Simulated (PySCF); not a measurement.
Run report: C3H5N3Si, core-level calculation

The run: core-level calculation of C3H5N3Si, SMILES [SiH3]c1cnncn1. Method and program: delta-SCF UKS HF, pcX-2 on the ionised atom, pcseg-1 elsewhere, spin-free X2C (PySCF 2.14.0).

The run did not end well. Figures and captions count atoms from 1; the log counts them from 0 in places.

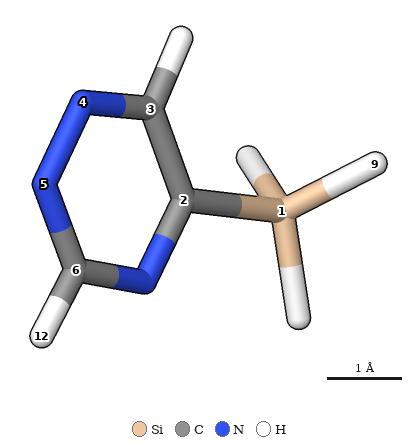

The structure (stick view, seen at a tilt; atoms are numbered from 1 in the order of the input). Bond lengths as drawn: C–C 1.41 Å, C–H 1.10 Å, C–N 1.33 Å, C–Si 1.90 Å, H–Si 1.49 Å and N–N 1.32 Å.

**Input**
```
{"job": {"kind": "xps", "xc": "HF"}, "charge": 0, "multiplicity": 1}
Si     1.626473     0.629330    -0.076596
C     -0.267643     0.811491    -0.023574
C     -0.920431     2.055616     0.015665
N     -2.242141     2.159869     0.054265
N     -2.962568     1.058326     0.054894
C     -2.328718    -0.109549     0.015759
N     -1.010275    -0.296457    -0.023474
H      1.967264    -0.817192    -0.111480
H      2.208233     1.285626     1.132365
H      2.144559     1.328457    -1.290615
H     -0.368028     3.001300     0.016810
H     -2.968212    -0.999078     0.016970
```

The first line tells a small driver script what to run in PySCF; the rest is the geometry in Å.

Run as:
```bash
OMP_NUM_THREADS=1 python <driver script> task.json out
```

**What the program printed**
```
ground state, core basis on atom 0 (Si), 169 functions
  cycle   1  E = -569.27099713  |g| = 6.08e-01
  cycle   2  E = -569.37598448  |g| = 2.50e-01
  cycle   3  E = -569.39139239  |g| = 7.84e-02
  cycle   4  E = -569.39361960  |g| = 3.52e-02
  cycle   5  E = -569.39397539  |g| = 6.95e-03
  cycle   6  E = -569.39400501  |g| = 3.66e-03
  cycle   7  E = -569.39401132  |g| = 1.52e-03
  cycle   8  E = -569.39401266  |g| = 5.01e-04
  cycle   9  E = -569.39401288  |g| = 2.34e-04
  E(ground) = -569.39401288 Eh
hole in Si 1s of atom 0
  cycle   1  E = -500.42703444  |g| = 4.32e+00
[... 12 cycles left out ...]
  E(ion) = -501.47734668 Eh   <S^2> = 0.7551   hole on atom = 1.000   binding energy = 1848.107 eV
hole in Si 2p of atom 0
[... 13 cycles left out ...]
  E(ion) = -565.45776821 Eh   <S^2> = 0.7612   hole on atom = 1.002   binding energy = 107.111 eV
  2p3/2 = 106.911 eV   2p1/2 = 107.505 eV
ground state, core basis on atom 1 (C), 158 functions
[... 5 cycles left out ...]
  E(ground) = -569.33355574 Eh
hole in C 1s of atom 1
[... 50 cycles left out ...]
hole again with damping 0.5
[... 80 cycles left out ...]
hole again, all orbitals by overlap
[... 80 cycles left out ...]
  E(ion) = -558.59852027 Eh   <S^2> = 1.1402   hole on atom = 1.000   binding energy = 292.115 eV
ground state, core basis on atom 2 (C), 158 functions
[... 5 cycles left out ...]
  E(ground) = -569.33244697 Eh
hole in C 1s of atom 2
[... 40 cycles left out ...]
  E(ion) = -558.61164962 Eh   <S^2> = 1.3918   hole on atom = 1.000   binding energy = 291.728 eV
ground state, core basis on atom 3 (N), 158 functions
[... 5 cycles left out ...]
  E(ground) = -569.34477554 Eh
hole in N 1s of atom 3
[... 19 cycles left out ...]
  E(ion) = -554.41886763 Eh   <S^2> = 1.0105   hole on atom = 1.000   binding energy = 406.155 eV
ground state, core basis on atom 4 (N), 158 functions
[... 5 cycles left out ...]
  E(ground) = -569.34437928 Eh
hole in N 1s of atom 4
[... 19 cycles left out ...]
  E(ion) = -554.43805531 Eh   <S^2> = 0.8536   hole on atom = 1.000   binding energy = 405.622 eV
ground state, core basis on atom 5 (C), 158 functions
[... 5 cycles left out ...]
  E(ground) = -569.33321701 Eh
hole in C 1s of atom 5
[... 50 cycles left out ...]
hole again with damping 0.5
[... 80 cycles left out ...]
hole again, all orbitals by overlap
[... 80 cycles left out ...]
  E(ion) = -558.56350566 Eh   <S^2> = 0.9463   hole on atom = 1.000   binding energy = 293.059 eV
ground state, core basis on atom 6 (N), 158 functions
[... 5 cycles left out ...]
  E(ground) = -569.34041634 Eh
hole in N 1s of atom 6
[... 9 cycles left out ...]
  cycle  10  E = -554.44252873  |g| = 7.32e-03
  cycle  11  E = -554.44304949  |g| = 7.14e-03
  cycle  12  E = -554.44449099  |g| = 6.29e-03
  cycle  13  E = -554.44562294  |g| = 5.74e-03
  cycle  14  E = -554.44487525  |g| = 5.95e-03
  cycle  15  E = -554.44555930  |g| = 2.73e-03
  cycle  16  E = -554.44568185  |g| = 1.47e-03
  cycle  17  E = -554.44568059  |g| = 1.41e-03
  cycle  18  E = -554.44569209  |g| = 1.02e-03
  cycle  19  E = -554.44569836  |g| = 3.54e-04
  E(ion) = -554.44569836 Eh   <S^2> = 1.1775   hole on atom = 1.000   binding energy = 405.306 eV
```

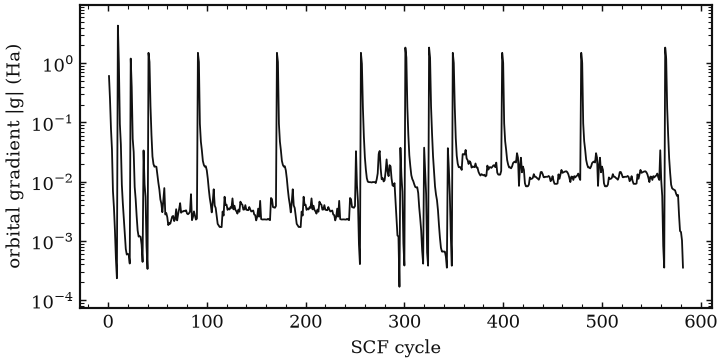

Convergence of the self-consistent field: orbital gradient |g| against the SCF cycle. All cycles printed in the log are drawn one after another.

**Outcome**

```tsv
quantity	value
outcome	not converged
hardware	1 CPU thread, shared host
wall time	4.3 min
peak memory	0.68 GiB
```

**Diagnosis**

The run did not converge. At least one of its steps failed, so the values that rest on that step are not results. The core-hole state is spin-contaminated. Checks after the run noted: C1s on atom 1: valence filled by overlap, may be an excited ion; C1s on atom 1: not converged or hole moved; C1s on atom 5: valence filled by overlap, may be an excited ion; C1s on atom 5: not converged or hole moved.

Hardware: one thread of Arm Neoverse N1. The machine was shared with other jobs.
